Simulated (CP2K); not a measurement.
# CH2BrF (bromofluoromethane) at r2SCAN/TZV2P-MOLOPT-SCAN-GTH (core potential)

Aim: the energy change on altering one bond length of CH2BrF (bromofluoromethane) at r2SCAN/TZV2P-MOLOPT-SCAN-GTH (core potential), from 2 runs. 

Program for the calculation: CP2K 2026.2.

1 further run of the same task is left out (set aside as unsound or not needed).

### Step 1. The structure to begin with

The species is CH2BrF (5 atoms), meant as a singlet with charge 0. As SMILES, `FCBr`. The shape is that of a PBE0-D4/def2-TZVP optimisation.

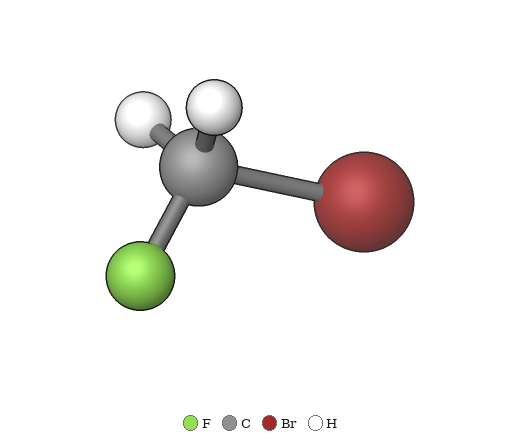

The structure, seen from a chosen angle (fluorine green, carbon grey, bromine red, hydrogen white).

### Step 2. The energy at r2SCAN/TZV2P-MOLOPT-SCAN-GTH (core potential)

gas.inp

```
&GLOBAL
    PROJECT gas
    RUN_TYPE ENERGY
    PRINT_LEVEL MEDIUM
&END GLOBAL

&FORCE_EVAL
    METHOD Quickstep
    &DFT
        BASIS_SET_FILE_NAME BASIS_MOLOPT_UZH
        POTENTIAL_FILE_NAME POTENTIAL_UZH
        CHARGE 0
        MULTIPLICITY 1
        &QS
            METHOD GPW
            EPS_DEFAULT 1.0E-10
        &END QS
        &MGRID
            CUTOFF 550
            REL_CUTOFF 50
            NGRIDS 4
        &END MGRID
        &POISSON
            PERIODIC NONE
            POISSON_SOLVER MULTIPOLE
        &END POISSON
        &SCF
            SCF_GUESS ATOMIC
            EPS_SCF 1.0E-06
            MAX_SCF 150
            ADDED_MOS 10
            &DIAGONALIZATION
                ALGORITHM STANDARD
            &END DIAGONALIZATION
            &MIXING
                METHOD BROYDEN_MIXING
                ALPHA 0.3
                NBUFFER 4
            &END MIXING
        &END SCF
        &XC
            &XC_FUNCTIONAL
                &MGGA_X_R2SCAN
                &END MGGA_X_R2SCAN
                &MGGA_C_R2SCAN
                &END MGGA_C_R2SCAN
            &END XC_FUNCTIONAL
        &END XC
        &PRINT
            &MOMENTS
                PERIODIC F
                REFERENCE COM
                MAX_MOMENT 1
            &END MOMENTS
            &MO ON
                ENERGIES T
                OCCUPATION_NUMBERS T
                NDIGITS 6
                &EACH
                    QS_SCF 0
                &END EACH
                ADD_LAST NUMERIC
            &END MO
            &HIRSHFELD OFF
            &END HIRSHFELD
        &END PRINT
    &END DFT
    &SUBSYS
        &CELL
            ABC [angstrom] 9.4 8.9 8.9
            PERIODIC NONE
        &END CELL
        &COORD
            UNIT bohr
            F      1.2980529     2.2123024     0.3080254
            C      0.2834589    -0.1260447     0.1447530
            Br    -2.9194379    -0.0236216    -1.6160938
            H      1.5263318    -1.3485086    -0.9456190
            H     -0.0939194    -0.8532113     2.0306997
        &END COORD
        &TOPOLOGY
            &CENTER_COORDINATES
            &END CENTER_COORDINATES
        &END TOPOLOGY
        &KIND F
            BASIS_SET TZV2P-MOLOPT-SCAN-GTH-q7
            POTENTIAL GTH-SCAN-q7
        &END KIND
        &KIND C
            BASIS_SET TZV2P-MOLOPT-SCAN-GTH-q4
            POTENTIAL GTH-SCAN-q4
        &END KIND
        &KIND Br
            BASIS_SET TZV2P-MOLOPT-SCAN-GTH-q7
            POTENTIAL GTH-SCAN-q7
        &END KIND
        &KIND H
            BASIS_SET TZV2P-MOLOPT-SCAN-GTH-q1
            POTENTIAL GTH-SCAN-q1
        &END KIND
    &END SUBSYS
&END FORCE_EVAL
```

Started as:

```console
OMP_NUM_THREADS=1 cp2k.psmp -i gas.inp -o gas.out
```

Standard output, cut to the lines that bear on the results:

```text
CP2K| version string:                                       CP2K version 2026.2
[...]
 GLOBAL| Method name                                                        CP2K
[...]
 GLOBAL| Run type                                                         ENERGY
[...]
 DFT| Spin restricted Kohn-Sham (RKS) calculation                            RKS
 DFT| Multiplicity                                                             1
[...]
 DFT| Charge                                                                   0
[...]
 FUNCTIONAL| MGGA_X_R2SCAN:
[...]
 FUNCTIONAL| MGGA_C_R2SCAN:
[...]
 QS| Method:                                                                 GPW
[...]
 QS| Density cutoff [a.u.]:                                                275.0
[...]
 QS| Relative density cutoff [a.u.]:                                        25.0
[...]
                             - Atoms:                                          5
[...]
                             - Spherical basis functions:                    115
[...]
 Number of electrons:                                                         20
[...]
     1 NoMix/Diag. 0.30E+00    1.6     0.86183928       -44.4489767829 -4.44E+01
[...]
    26 Broy./Diag. 0.30E+00    2.1     0.00000080       -44.5355224807  2.06E-07
  *** SCF run converged in    26 steps ***
[...]
  Overlap energy of the core charge distribution:               0.00000055083570
  Self energy of the core charge distribution:               -109.04106044544308
  Core Hamiltonian energy:                                     29.49134864144739
  Hartree energy:                                              44.73472801940527
  Exchange-correlation energy:                                 -9.72053924694559
  Total energy:                                               -44.53552248070031
[...]
                     Mulliken Population Analysis
 #  Atom  Element  Kind  Atomic population                           Net charge
       1     F        1          7.217976                             -0.217976
       2     C        2          3.631799                              0.368201
       3     Br       3          7.171877                             -0.171877
       4     H        4          0.989669                              0.010331
       5     H        4          0.988679                              0.011321
 # Total charge                             20.000000                 -0.000000
[...]
  Dipole moment [Debye]
    X=  0.8593104E+00 Y= -0.1369250E+01 Z=  0.7037883E+00  Total=      1.7631161
 ENERGY| Total FORCE_EVAL ( QS ) energy [hartree]            -44.535522480700308
[...]
```

Wall time 53 s (1 thread of Arm Neoverse V2, shared host); peak memory 1.3 GiB.

### Step 3. The distorted shape, same level

job.inp

```
&FORCE_EVAL
   METHOD Quickstep
   &DFT
      BASIS_SET_FILE_NAME BASIS_MOLOPT_UZH
      POTENTIAL_FILE_NAME POTENTIAL_UZH
      CHARGE 0
      MULTIPLICITY 1
      &QS
         METHOD GPW
         EPS_DEFAULT 1.0E-10
      &END QS
      &MGRID
         CUTOFF 550
         REL_CUTOFF 50
         NGRIDS 4
      &END MGRID
      &POISSON
         PERIODIC NONE
         POISSON_SOLVER MULTIPOLE
      &END POISSON
      &SCF
         SCF_GUESS ATOMIC
         EPS_SCF 1.0E-06
         MAX_SCF 100
         ADDED_MOS 3
         &DIAGONALIZATION
            ALGORITHM STANDARD
         &END DIAGONALIZATION
         &MIXING
            METHOD DIRECT_P_MIXING
            ALPHA 0.4
         &END MIXING
      &END SCF
      &XC
         &XC_FUNCTIONAL
            &MGGA_X_R2SCAN
            &END MGGA_X_R2SCAN
            &MGGA_C_R2SCAN
            &END MGGA_C_R2SCAN
         &END XC_FUNCTIONAL
      &END XC
      &PRINT
         &MOMENTS
            PERIODIC F
            REFERENCE COM
            MAX_MOMENT 1
         &END MOMENTS
         &MO ON
            ENERGIES T
            OCCUPATION_NUMBERS T
            NDIGITS 6
            &EACH
               QS_SCF 0
            &END EACH
            ADD_LAST NUMERIC
         &END MO
         &HIRSHFELD OFF
         &END HIRSHFELD
      &END PRINT
   &END DFT
   &SUBSYS
      &CELL
         ABC [angstrom] 9.7 9.2 8.9
         PERIODIC NONE
      &END CELL
      &COORD
         SCALED T
         F    0.59186222   0.61998766   0.50598876
         C    0.53651170   0.48548766   0.49628090
         Br   0.36177974   0.49137897   0.39158427
         H    0.63822026   0.38001234   0.39903135
         H    0.51592407   0.44366158   0.60841573
      &END COORD
      &KIND F
         BASIS_SET TZV2P-MOLOPT-SCAN-GTH-q7
         POTENTIAL GTH-SCAN-q7
      &END KIND
      &KIND C
         BASIS_SET TZV2P-MOLOPT-SCAN-GTH-q4
         POTENTIAL GTH-SCAN-q4
      &END KIND
      &KIND Br
         BASIS_SET TZV2P-MOLOPT-SCAN-GTH-q7
         POTENTIAL GTH-SCAN-q7
      &END KIND
      &KIND H
         BASIS_SET TZV2P-MOLOPT-SCAN-GTH-q1
         POTENTIAL GTH-SCAN-q1
      &END KIND
   &END SUBSYS
&END FORCE_EVAL
&GLOBAL
   PROJECT job
   RUN_TYPE ENERGY
   PRINT_LEVEL MEDIUM
&END GLOBAL
```

Started as:

```console
OMP_NUM_THREADS=1 cp2k.psmp -i job.inp > job.out 2>&1
```

Standard output, cut to the lines that bear on the results:

```text
CP2K| version string:                                       CP2K version 2026.2
[...]
 GLOBAL| Method name                                                        CP2K
[...]
 GLOBAL| Run type                                                         ENERGY
[...]
 DFT| Spin restricted Kohn-Sham (RKS) calculation                            RKS
 DFT| Multiplicity                                                             1
[...]
 DFT| Charge                                                                   0
[...]
 FUNCTIONAL| MGGA_X_R2SCAN:
[...]
 FUNCTIONAL| MGGA_C_R2SCAN:
[...]
 QS| Method:                                                                 GPW
[...]
 QS| Density cutoff [a.u.]:                                                275.0
[...]
 QS| Relative density cutoff [a.u.]:                                        25.0
[...]
                             - Atoms:                                          5
[...]
                             - Spherical basis functions:                    115
[...]
 Number of electrons:                                                         20
[...]
     1 P_Mix/Diag. 0.40E+00    1.8     0.92741332       -44.3603291840 -4.44E+01
[...]
    14 DIIS/Diag.  0.58E-06    2.2     0.00000058       -44.4621217876 -7.21E-10
  *** SCF run converged in    14 steps ***
[...]
  Overlap energy of the core charge distribution:               0.00000027953760
  Self energy of the core charge distribution:               -109.04106044544308
  Core Hamiltonian energy:                                     29.13223184223991
  Hartree energy:                                              45.02513552761388
  Exchange-correlation energy:                                 -9.57842899153552
  Total energy:                                               -44.46212178758722
[...]
  Dipole moment [Debye]
    X=  0.4426134E+00 Y= -0.1005837E+01 Z=  0.7922677E+00  Total=      1.3547335
 ENERGY| Total FORCE_EVAL ( QS ) energy [hartree]            -44.462121787587222
[...]
```

Wall time 32 s (1 thread of Arm Neoverse V2, shared host); peak memory 1 GiB.

### Step 4. What came out

At r2SCAN/TZV2P-MOLOPT-SCAN-GTH (core potential):

| quantity | value |
| --- | --- |
| first shape: total energy | -44.53552 Eh |
| first shape: dipole moment | 1.76 D |
| first shape: HOMO energy | -7.20 eV |
| first shape: LUMO energy | -0.93 eV |
| first shape: HOMO–LUMO gap | 6.27 eV |
| distorted shape: total energy | -44.46212 Eh |
| distorted shape: dipole moment | 1.35 D |
| distorted shape: HOMO energy | -7.09 eV |
| distorted shape: LUMO energy | -1.89 eV |
| distorted shape: HOMO–LUMO gap | 5.20 eV |
| energy change with the C2–H4 bond stretched from 1.088 to 1.632 Å | 1.997 eV |

What this shows: With the C2–H4 bond stretched from 1.088 to 1.632 Å the energy rises by 2.00 eV (46 kcal/mol). The first shape isn't relaxed at this level, so the change isn't measured from a minimum.
